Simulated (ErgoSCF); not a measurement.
# CH3NaO (SMILES C[O][Na]) at 6 levels

We compute a comparison of 6 runs (HF/STO-3G, HF/3-21G, HF/6-31G, HF/def2-SVP, B3LYP/6-31G*, PBE0/def2-SVP) of CH3NaO. 

The calculation is run with ErgoSCF 3.8.

1 further run of the same task is left out (it didn't finish).

## (1) The system as given

CH3NaO has 6 atoms, charge 0, and is taken as a singlet. SMILES: `C[O][Na]`. The shape comes from GFN2-xTB, which is rough for such elements, and wasn't checked as a minimum.

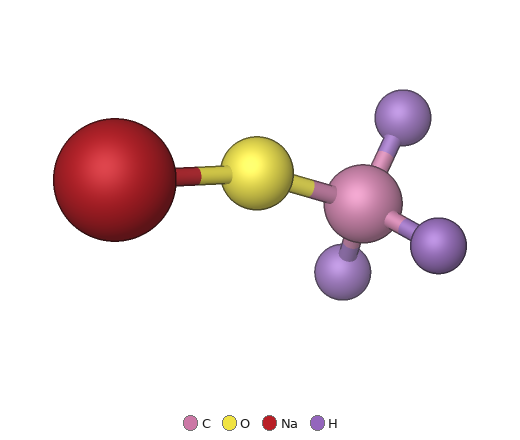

The structure, seen from a chosen angle (carbon pink, oxygen yellow, sodium red, hydrogen purple).

## (2) A single-point energy at HF/STO-3G (run 1)

Contents of run.inp:

```
set_nthreads("env")
scf.use_diagonalization = 1
tmpdir = "."
scf.output_mulliken_pop = 1
basis = "STO-3G"
scf.max_number_of_iterations = 120
molecule_inline Angstrom
C      0.513210    -0.185050     0.073120
O     -0.682490     0.442230    -0.162750
Na    -2.446800     0.829870    -0.328980
H      0.623850    -1.112320    -0.513920
H      1.348400     0.479110    -0.202810
H      0.643830    -0.453830     1.135340
EOF
run "HF"
```

The basis set STO-3G is read from a file made from the Basis Set Exchange's data (not shown).

On the command line:

```sh
ergo run.inp
```

The program printed:

```text
[...]
INSC SCF_general constructor, number of basis functions: 22
[...]
INSC Energy   1 =       -218.56834643716
[...]
INDE E_LUMO =          0.43136179105
[...]
INSC Energy  12 =       -272.79577759456  ( diff     -0.000000000000682 )
[...]
RESC CONVERGED after  12 iterations.
RESC FINAL ENERGY:       -272.79577759456
[...]
INSC SCF: dipole_moment_x [atomic units] =      -2.92421263
INSC SCF: dipole_moment_y [atomic units] =       0.70790122
INSC SCF: dipole_moment_z [atomic units] =      -0.29772633
[...]
```

Wall time 1.4 s (1 thread of Arm Neoverse V1, shared host); peak memory 0.26 GiB.

## (3) The energy at HF/3-21G (run 2)

Contents of ergo.in:

```
# CH3NaO, HF
set_nthreads(1)
molecule_inline Angstrom
C  0.513210 -0.185050 0.073120
O  -0.682490 0.442230 -0.162750
Na -2.446800 0.829870 -0.328980
H  0.623850 -1.112320 -0.513920
H  1.348400 0.479110 -0.202810
H  0.643830 -0.453830 1.135340
EOF
scf.output_mulliken_pop = 1
tmpdir = "."
basis = "3-21G"
scf.use_diagonalization = 1
scf.max_number_of_iterations = 120
spin_polarization = 0
run "HF"
```

The basis set 3-21G is read from a file made from the Basis Set Exchange's data (not shown).

On the command line:

```sh
ergo ergo.in
```

The program printed:

```text
[...]
INSC SCF_general constructor, number of basis functions: 37
[...]
INSC Energy   1 =       -154.86957163069
[...]
INDE E_LUMO =         -0.00015996433
[...]
INSC Energy  18 =       -274.68178183049  ( diff     -0.000000000000114 )
[...]
RESC CONVERGED after  18 iterations.
RESC FINAL ENERGY:       -274.68178183049
[...]
INSC SCF: dipole_moment_x [atomic units] =      -2.53803620
INSC SCF: dipole_moment_y [atomic units] =       0.52327550
INSC SCF: dipole_moment_z [atomic units] =      -0.22805560
[...]
```

Run time: 2.2 s. Hardware: 1 thread of Arm Neoverse V1, shared host; peak memory 0.26 GiB.

Runs 3 to 5 aren't shown in full; the table further down has their settings and results.

## (4) A single-point energy at PBE0/def2-SVP (run 6)

Contents of run.inp:

```
set_nthreads("env")
molecule_inline
C  0.96982634 -0.34969382 0.13817677
O  -1.28971918 0.83569358 -0.30755293
Na -4.62378188 1.56822702 -0.62168210
H  1.17890564 -2.10198016 -0.97116805
H  2.54810671 0.90538668 -0.38325536
H  1.21666237 -0.85761441 2.14548166
EOF
scf.output_mulliken_pop = 1
XC.angint = 41
tmpdir = "."
scf.max_number_of_iterations = 120
basis = "def2-SVP"
XC.sparse_mode = 0
scf.use_diagonalization = 1
XC.radint = 1e-11
run "PBE0"
```

The basis set def2-SVP is read from a file made from the Basis Set Exchange's data (not shown).

On the command line:

```sh
ergo < run.inp
```

The program printed:

```text
[...]
INDF Weighted mixed functional:
[...]
INSC Energy   1 =       -107.24938082269
[...]
INDE E_LUMO =         -0.04461486038
[...]
INSC Energy  23 =       -277.03657189118  ( diff     -0.000000000002331 )
[...]
RESC CONVERGED after  23 iterations.
RESC FINAL ENERGY:       -277.03657189118
[...]
INSC SCF: dipole_moment_x [atomic units] =      -2.55925081
INSC SCF: dipole_moment_y [atomic units] =       0.55837277
INSC SCF: dipole_moment_z [atomic units] =      -0.24042185
[...]
```

Run time: 20 s. Hardware: 1 thread of Arm Neoverse V1, shared host; peak memory 0.26 GiB.

## (5) All runs side by side

| run | level | iteration cap | integration grid | energy (Eh) | dipole moment (D) | wall time |
| --- | --- | --- | --- | --- | --- | --- |
| 1 | HF/STO-3G | 120 | – | -272.795778 | 7.68 | 1.4 s |
| 2 | HF/3-21G | 120 | – | -274.681782 | 6.61 | 2.2 s |
| 3 | HF/6-31G | 100 | – | -276.257490 | 6.84 | 4.8 s |
| 4 | HF/def2-SVP | 120 | – | -276.168070 | 7.03 | 12 s |
| 5 | B3LYP/6-31G* (spherical functions) | 120 | Turbo | -277.413244 | 6.34 | 22 s |
| 6 | PBE0/def2-SVP | 120 | Turbo | -277.036572 | 6.69 | 20 s |

## (6) Outcome

| quantity | value |
| --- | --- |
| run 6: total energy | -277.03657 Eh |
| run 6: dipole moment | 6.69 D |

**Reading.** The dipole moment (its size) runs from 6.34 D (B3LYP/6-31G*) to 7.68 D (HF/STO-3G). The two ends differ in method and basis. Totals of different functionals can't be ranked against each other. In run 1 the basis is minimal, so the values are rough. All runs together took 62 s, the longest 22 s.
